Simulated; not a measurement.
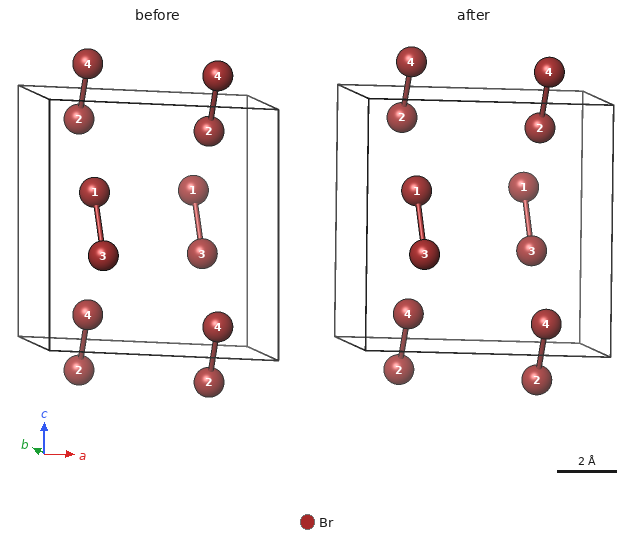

The structure of a crystal of Br (built on the F_15 type) before (left) and after (right) a relaxation, at one scale.

A ball-and-stick model of the conventional cell (2 times the calculation's cell), seen slightly off an axis. Lengths and directions refer to the drawn axes.

Case: F type (C2/c, No. 15).

Method: DFT PBE, scalar-relativistic, plane waves, PAW. Settings: plane-wave cutoff 420 eV; k-point mesh 8 × 8 × 4; occupations gaussian; smearing width 0.02 eV; no spin polarisation; cell and atoms relaxed; force threshold 0.01 eV/Å; at most 80 steps.

Question: Summarise the run.

Answer: No atom moves by more than 0.005 Å relative to the cell. The drawn cell changes as follows: a 8.156 → 8.717 Å (+6.9 %), b 4.298 → 4.259 Å (−0.9 %), c 8.697 → 8.727 Å (+0.4 %), β 94.1° → 92.5°; the volume changes by +6.5 %. The space group stays C2/c (No. 15). Over 4 accepted moves (5 points after the start) the energy falls by 4.9 meV per cell of the calculation. The largest force component goes from 0.006 to 0.0012 eV/Å. Pressure: 0.01 GPa at the start and 0.00 GPa at the end. At 1 point the geometry stayed and the basis and grid were re-selected for the new cell (energy shift of 0.4 meV per cell of the calculation at most each time).

Cost: the PBE cell relaxation behind this (4 atoms in its input) took 39 s of wall time on one thread (processor not recorded). The program was a development build.
